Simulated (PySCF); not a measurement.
Run report: In⁻, atomic calculation

System: In⁻, configuration 1s2 2s2 2p6 3s2 3p6 3d10 4s2 4p6 4d10 5s2 5p2, multiplicity 3.
Method: unrestricted PBE0, dyall-av2z, non-relativistic, point nucleus (PySCF).

## Input file
```python
from pyscf import gto, scf, dft, mp, cc
import basis_set_exchange as bse
mol = gto.M(atom="In 0 0 0", charge=-1, spin=2, symmetry="D2h",
            basis=gto.basis.parse(bse.get_basis("dyall-av2z", elements=["In"], fmt="nwchem", header=False)))
mf = dft.UKS(mol, xc="PBE0")
mf.irrep_nelec = {'Ag': (9, 9), 'B1g': (2, 2), 'B2g': (2, 2), 'B3g': (2, 2), 'B1u': (4, 3), 'B2u': (4, 3), 'B3u': (3, 3)}
mf.kernel()
```

The script is an equivalent of what the driver set up; the driver started from orbitals of its own, so the log can be shorter than this script's would be, and it computed the properties (radii, ⟨L²⟩, response) afterwards. It held the occupations shell by shell, which the script's counts by irreducible representation don't always enforce.

Hardware: 1 thread of Arm Neoverse V1, 23 GiB of memory available, shared host.

The run was one of a batch that the task file lists, launched with:
```bash
OMP_NUM_THREADS=1 python <driver script> TASK.json OUT
```

## Log (extracts)
```
damping factor = 0
level_shift factor = 0
DIIS = <class 'pyscf.scf.diis.CDIIS'>
diis_start_cycle = 1
diis_space = 10
diis_damp = 0
SCF conv_tol = 1e-09
SCF conv_tol_grad = None
number electrons alpha = 26  beta = 24
XC functionals = PBE0
    C. Adamo and V. Barone.,  J. Chem. Phys. 110, 6158 (1999)
    M. Ernzerhof and G. E. Scuseria.,  J. Chem. Phys. 110, 5029 (1999)
cycle= 1 E= -5742.26964105181  delta_E= -0.0194  |g|= 0.0226  |ddm|= 0.262
cycle= 2 E= -5742.26979491331  delta_E= -0.000154  |g|= 0.022  |ddm|= 0.0842
cycle= 3 E= -5742.26995060731  delta_E= -0.000156  |g|= 0.00649  |ddm|= 0.0324
cycle= 4 E= -5742.26995464488  delta_E= -4.04e-06  |g|= 0.00146  |ddm|= 0.00737
cycle= 5 E= -5742.26995620507  delta_E= -1.56e-06  |g|= 0.000157  |ddm|= 0.00415
cycle= 6 E= -5742.26995623734  delta_E= -3.23e-08  |g|= 1.83e-05  |ddm|= 0.00102
cycle= 7 E= -5742.2699562378  delta_E= -4.64e-10  |g|= 3.34e-06  |ddm|= 7.85e-05
converged SCF energy = -5742.2699562378  <S^2> = 2.003612  2S+1 = 3.002407
```

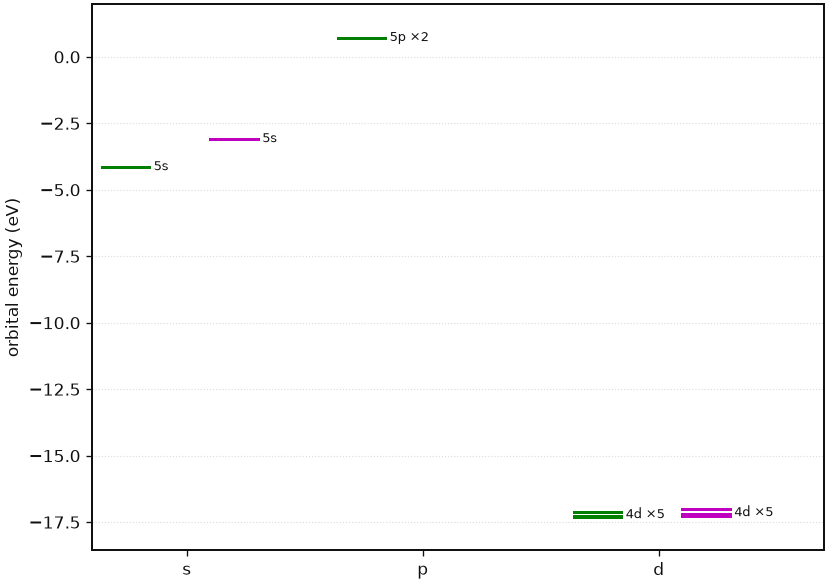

Figure 1. Orbital energies of the mean field, from the top down to −17.3 eV, by angular momentum, α spin at the left of each column and β at the right; ×n counts the orbitals under one label. The highest filled orbital is 5p α at 0.717 eV, the lowest empty one p α at 1.97 eV. A filled level above zero isn't a property of the atom (see the remarks).

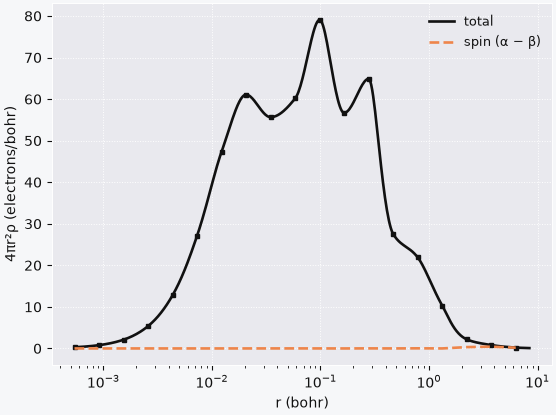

Figure 2. Spherically averaged radial density 4πr²ρ of the mean field and its spin part; markers are the stored points, which are sparse, and the line is a monotone interpolation between them. The largest stored value is 79.1 electrons/bohr at r = 0.098 bohr. Root-mean-square radii of the shells: 3s 0.386, 4s 0.935, 4p 1.00, 4d 1.28, 5s 3.08, 5p 5.51 bohr. That of 5p is set by the basis, since the level lies above zero.

## Key numbers

- outcome: converged; a filled orbital lies above zero
- total energy: −5742.2700 hartree
- kinetic energy: 5739.9668 hartree
- ⟨S²⟩: 2.004
- ⟨L²⟩: 2.01
- SCF iterations: 7
- wall time: 6 s

## Notes

The highest filled orbital (5p, 0.717 eV) lies above zero. That is common for anions, where the functional's self-interaction leaves the outer electrons unbound; only the finite basis holds them, so such levels depend on it. Relativity is left out, which matters for an atom this heavy.
